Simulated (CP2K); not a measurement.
# HF/6-31G(d) (spherical functions) run of C2H3Cl2F (1,1-dichloro-1-fluoroethane)

What is the energy change on altering one bond length of C2H3Cl2F (1,1-dichloro-1-fluoroethane) at HF/6-31G* (spherical functions)? 

Program for the calculation: CP2K 2026.2.

3 further runs of the same task are left out: 3 that didn't finish.

## Step 1: The system as given

The species is C2H3Cl2F (8 atoms), meant as a singlet with charge 0. As SMILES, `CC(F)(Cl)Cl`. The shape is that of a PBE0-D4/def2-TZVP optimisation.

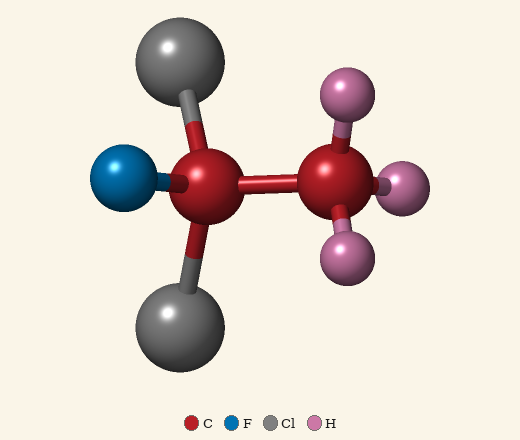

Viewed from a chosen angle; carbon red, fluorine blue, chlorine grey, hydrogen pink.

## Step 2: The energy at HF/6-31G(d) (spherical functions)

Contents of molecule.xyz:

```xyz
8

C     -0.133500    -0.505900     0.646300
C      0.199400     0.391300    -0.511300
F      1.523600     0.643200    -0.537400
Cl    -0.232400    -0.372700    -2.055900
Cl    -0.641100     1.950200    -0.373000
H      0.163400    -0.011800     1.572000
H      0.414900    -1.442000     0.535900
H     -1.202100    -0.709300     0.667600
```

Contents of gas.inp:

```
&global
    project_name gas
    run_type ENERGY
    print_level MEDIUM
&end

&force_eval
    method Quickstep
    &dft
        basis_set_file_name ./6_31gs.basis
        potential_file_name POTENTIAL
        # Quickstep
        &qs
            method GAPW
            eps_default 1.0E-10
        &end
        # real-space grids
        &mgrid
            cutoff 280
            rel_cutoff 50
            ngrids 4
        &end
        # isolated system
        &poisson
            periodic NONE
            poisson_solver MULTIPOLE
        &end
        &scf
            scf_guess ATOMIC
            eps_scf 1.0E-07
            max_scf 80
            added_mos 10
            &diagonalization
                algorithm STANDARD
            &end
            &mixing
                method DIRECT_P_MIXING
                alpha 0.4
            &end
        &end
        # exchange and correlation
        &xc
            &xc_functional NONE
            &end
            &hf
                fraction 1
                &screening
                    eps_schwarz 1.0E-10
                &end
                &memory
                    max_memory 1050
                &end
            &end
        &end
        # extra output
        &print
            &moments
                periodic F
                reference COM
                max_moment 1
            &end
            &mo ON
                energies T
                occupation_numbers T
                ndigits 6
                &each
                    qs_scf 0
                &end
                add_last NUMERIC
            &end
            &lowdin ON
            &end
            &hirshfeld OFF
            &end
        &end
    &end
    &subsys
        &cell
            abc 9.7 10.4 10.6
            periodic NONE
        &end
        &topology
            coord_file_name molecule.xyz
            coord_file_format XYZ
            &center_coordinates
            &end
        &end
        &kind C
            basis_set 6-31Gs
            potential ALL
            lebedev_grid 194
            radial_grid 100
        &end
        &kind F
            basis_set 6-31Gs
            potential ALL
            lebedev_grid 194
            radial_grid 100
        &end
        &kind Cl
            basis_set 6-31Gs
            potential ALL
            lebedev_grid 194
            radial_grid 100
        &end
        &kind H
            basis_set 6-31Gs
            potential ALL
            lebedev_grid 194
            radial_grid 100
        &end
    &end
&end
```

On the command line:

```
OMP_NUM_THREADS=1 cp2k.psmp -i gas.inp -o gas.out
```

The program printed:

```text
CP2K| version string:                                       CP2K version 2026.2
[...]
 GLOBAL| Method name                                                        CP2K
[...]
 GLOBAL| Run type                                                         ENERGY
[...]
 DFT| Spin restricted Kohn-Sham (RKS) calculation                            RKS
 DFT| Multiplicity                                                             1
[...]
 DFT| Charge                                                                   0
[...]
 QS| Method:                                                                GAPW
[...]
 QS| Density cutoff [a.u.]:                                                140.0
[...]
 QS| Relative density cutoff [a.u.]:                                        25.0
[...]
                             - Atoms:                                          8
[...]
                             - Spherical basis functions:                     84
[...]
 Number of electrons:                                                         58
[...]
     1 P_Mix/Diag. 0.40E+00    5.0     0.44594587     -1096.9843891063 -1.10E+03
[...]
    17 DIIS/Diag.  0.16E-06    0.3     0.00000009     -1095.8670434745 -4.55E-13
  *** SCF run converged in    17 steps ***
[...]
  Overlap energy of the core charge distribution:               0.00000280762942
  Self energy of the core charge distribution:               -564.70515759292732
  Core Hamiltonian energy:                                   -549.22428708825203
  Hartree energy:                                             137.59866495239689
  Exchange-correlation energy:                                  0.00000000000000
  Hartree-Fock Exchange energy:                               -76.68649678569287
[...]
                     Mulliken Population Analysis
 #  Atom  Element  Kind  Atomic population                           Net charge
       1     C        1          6.516229                             -0.516229
       2     C        1          5.733139                              0.266861
       3     F        2          9.390371                             -0.390371
       4     Cl       3         17.003324                             -0.003324
       5     Cl       3         17.003118                             -0.003118
       6     H        4          0.782526                              0.217474
       7     H        4          0.782810                              0.217190
       8     H        4          0.788484                              0.211516
 # Total charge                             58.000000                 -0.000000
[...]
  Dipole moment [Debye]
    X= -0.5984355E+00 Y= -0.1348484E+01 Z=  0.1717549E+01  Total=      2.2641792
 ENERGY| Total FORCE_EVAL ( QS ) energy [hartree]          -1095.867043474543607
[...]
```

Wall time 11 s (1 thread of Arm Neoverse V1, shared host); peak memory 0.54 GiB.

## Step 3: The distorted shape

Contents of mol.inp:

```
&GLOBAL
   PROJECT_NAME mol
   RUN_TYPE ENERGY
   PRINT_LEVEL MEDIUM
&END GLOBAL

&FORCE_EVAL
   METHOD Quickstep
   &DFT
      BASIS_SET_FILE_NAME ./6_31gs.basis
      POTENTIAL_FILE_NAME POTENTIAL
      CHARGE 0
      MULTIPLICITY 1
      # Quickstep
      &QS
         METHOD GAPW
         EPS_DEFAULT 1.0E-10
      &END QS
      # plane-wave cutoff in Ry
      &MGRID
         CUTOFF 280
         REL_CUTOFF 50
         NGRIDS 4
      &END MGRID
      &POISSON
         PERIODIC NONE
         POISSON_SOLVER MULTIPOLE
      &END POISSON
      &SCF
         SCF_GUESS ATOMIC
         EPS_SCF 1.0E-06
         MAX_SCF 40
         &OT ON
            MINIMIZER CG
            PRECONDITIONER FULL_SINGLE_INVERSE
            LINESEARCH 3PNT
         &END OT
         &OUTER_SCF
            EPS_SCF 1.0E-06
            MAX_SCF 10
         &END OUTER_SCF
      &END SCF
      &XC
         &XC_FUNCTIONAL NONE
         &END XC_FUNCTIONAL
         # exact exchange
         &HF
            FRACTION 1
            &SCREENING
               EPS_SCHWARZ 1.0E-10
               SCREEN_ON_INITIAL_P F
            &END SCREENING
            &INTERACTION_POTENTIAL
               POTENTIAL_TYPE COULOMB
            &END INTERACTION_POTENTIAL
            &MEMORY
               MAX_MEMORY 1050
            &END MEMORY
         &END HF
      &END XC
      &PRINT
         &MOMENTS
            PERIODIC F
            REFERENCE COM
            MAX_MOMENT 1
         &END MOMENTS
         &MO_CUBES
            NLUMO 3
            NHOMO -1
            WRITE_CUBE F
         &END MO_CUBES
         &LOWDIN ON
         &END LOWDIN
         &HIRSHFELD OFF
         &END HIRSHFELD
      &END PRINT
   &END DFT
   # structure
   &SUBSYS
      &CELL
         ABC [angstrom] 10.2 12.3 10.6
         PERIODIC NONE
      &END CELL
      &COORD
         UNIT bohr
         C      1.6537296    -4.4911420     0.9077054
         C      2.2828194    -2.7956797    -1.2798416
         F      4.7851947    -2.3196577    -1.3291634
         Cl     1.4668357    -4.2394305    -4.1987126
         Cl    -1.2115034     3.6853439    -0.7048678
         H      2.2147893    -3.5574283     2.6570249
         H      2.6900554    -6.2601146     0.6990796
         H     -0.3656318    -4.8755123     0.9479565
      &END COORD
      &TOPOLOGY
         &CENTER_COORDINATES
         &END CENTER_COORDINATES
      &END TOPOLOGY
      &KIND C
         BASIS_SET 6-31Gs
         POTENTIAL ALL
         LEBEDEV_GRID 194
         RADIAL_GRID 100
      &END KIND
      &KIND F
         BASIS_SET 6-31Gs
         POTENTIAL ALL
         LEBEDEV_GRID 194
         RADIAL_GRID 100
      &END KIND
      &KIND Cl
         BASIS_SET 6-31Gs
         POTENTIAL ALL
         LEBEDEV_GRID 194
         RADIAL_GRID 100
      &END KIND
      &KIND H
         BASIS_SET 6-31Gs
         POTENTIAL ALL
         LEBEDEV_GRID 194
         RADIAL_GRID 100
      &END KIND
   &END SUBSYS
&END FORCE_EVAL
```

On the command line:

```
OMP_NUM_THREADS=1 cp2k.psmp -i mol.inp > mol.out 2>&1
```

The program printed, cut to the lines that bear on the results:

```text
CP2K| version string:                                       CP2K version 2026.2
[...]
 GLOBAL| Method name                                                        CP2K
[...]
 GLOBAL| Run type                                                         ENERGY
[...]
 DFT| Spin restricted Kohn-Sham (RKS) calculation                            RKS
 DFT| Multiplicity                                                             1
[...]
 DFT| Charge                                                                   0
[...]
 QS| Method:                                                                GAPW
[...]
 QS| Density cutoff [a.u.]:                                                140.0
[...]
 QS| Relative density cutoff [a.u.]:                                        25.0
[...]
                             - Atoms:                                          8
[...]
                             - Spherical basis functions:                     84
[...]
 Number of electrons:                                                         58
[...]
     1 OT CG       0.64E-01    4.4     0.82704705     -1071.5683452714 -1.07E+03
[...]
    25 OT CG       0.14E-02    0.4     0.00000084     -1095.6640818994 -6.59E-12
  *** SCF run converged in    25 steps ***
[...]
  Overlap energy of the core charge distribution:               0.00000279399781
  Self energy of the core charge distribution:               -564.70515759292732
  Core Hamiltonian energy:                                   -549.81414620197836
  Hartree energy:                                             138.24862148003396
  Exchange-correlation energy:                                  0.00000000000000
  Hartree-Fock Exchange energy:                               -76.39359383497201
[...]
                     Mulliken Population Analysis
 #  Atom  Element  Kind  Atomic population                           Net charge
       1     C        1          6.585059                             -0.585059
       2     C        1          5.452274                              0.547726
       3     F        2          9.299790                             -0.299790
       4     Cl       3         16.825608                              0.174392
[...]
  Dipole moment [Debye]
    X=  0.4430714E+01 Y= -0.1196140E+02 Z=  0.2907654E+00  Total=     12.7589483
[...]
 HOMO - LUMO gap [eV] :    4.845625
 ENERGY| Total FORCE_EVAL ( QS ) energy [hartree]          -1095.664081899356233
[...]
```

Wall time 6 min (1 thread of Arm Neoverse V1, shared host); peak memory 0.63 GiB.

## Step 4: Outcome

Level: HF/6-31G* (spherical functions).

```
                                                          quantity           value
                                         first shape: total energy  -1095.86704 Eh
                                        first shape: dipole moment          2.26 D
                                          first shape: HOMO energy       -12.27 eV
                                          first shape: LUMO energy         4.10 eV
                                        first shape: HOMO–LUMO gap        16.37 eV
                                     distorted shape: total energy  -1095.66408 Eh
                                    distorted shape: dipole moment         12.76 D
                                      distorted shape: HOMO energy        -8.30 eV
                                      distorted shape: LUMO energy        -3.45 eV
                                    distorted shape: HOMO–LUMO gap         4.85 eV
energy change with the C2–Cl5 bond stretched from 1.776 to 3.908 Å        5.523 eV
```

What this shows: One bond (distorted shape) is far stretched, which a spin-restricted single reference describes badly; a broken-symmetry solution may lie lower. With the C2–Cl5 bond stretched from 1.776 to 3.908 Å the energy rises by 5.52 eV (127 kcal/mol). The first shape isn't relaxed at this level, so the change isn't measured from a minimum. A restricted reference can't describe the breaking bond well at this length.
